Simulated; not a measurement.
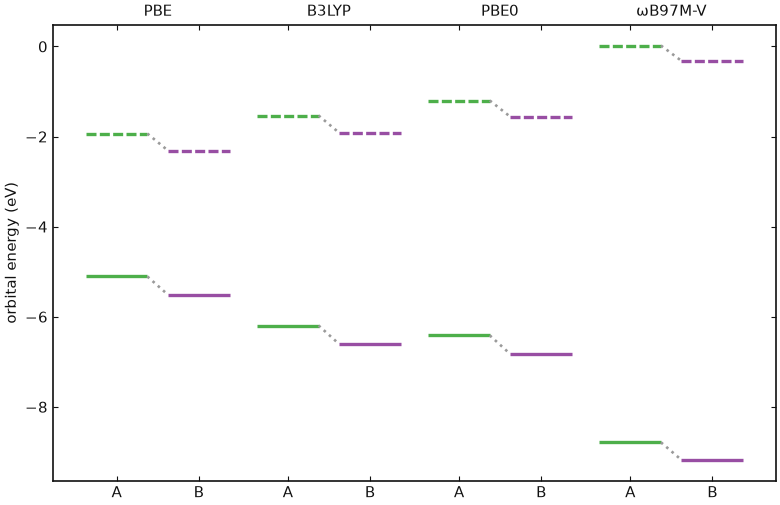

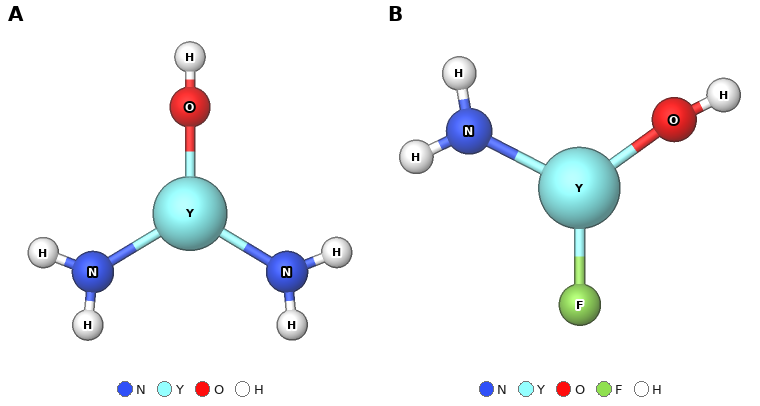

One change: A, YN₂H₅O (SMILES [NH2][Y]([NH2])[OH]), becomes B, YNH₃OF (SMILES [NH2][Y]([OH])[F]). NH₂ on Y is replaced by F. HOMO (solid) and LUMO (dashed) computed in def2-TZVPP at PBE0-D4/def2-TZVP geometries, both minima by their frequencies, gas phase. Empty levels above zero depend strongly on the basis.

> What does the change do to HOMO and LUMO?

PBE: the HOMO falls by 0.40 eV, the LUMO falls by 0.38 eV, and the separation goes from 3.17 to 3.20 eV. B3LYP: the HOMO falls by 0.41 eV, the LUMO falls by 0.38 eV, and the separation goes from 4.66 to 4.69 eV. PBE0: the HOMO falls by 0.42 eV, the LUMO falls by 0.36 eV, and the separation goes from 5.21 to 5.27 eV. ωB97M-V: the HOMO falls by 0.39 eV, the LUMO falls by 0.34 eV, and the separation goes from 8.81 to 8.86 eV.

> Do the functionals agree on the effect?

They agree on the direction for both levels; the HOMO shift lies between −0.42 and −0.39 eV and the LUMO shift between −0.38 and −0.34 eV, while the separations themselves differ by up to 5.7 eV between functionals.

Caveats: core potentials past krypton.
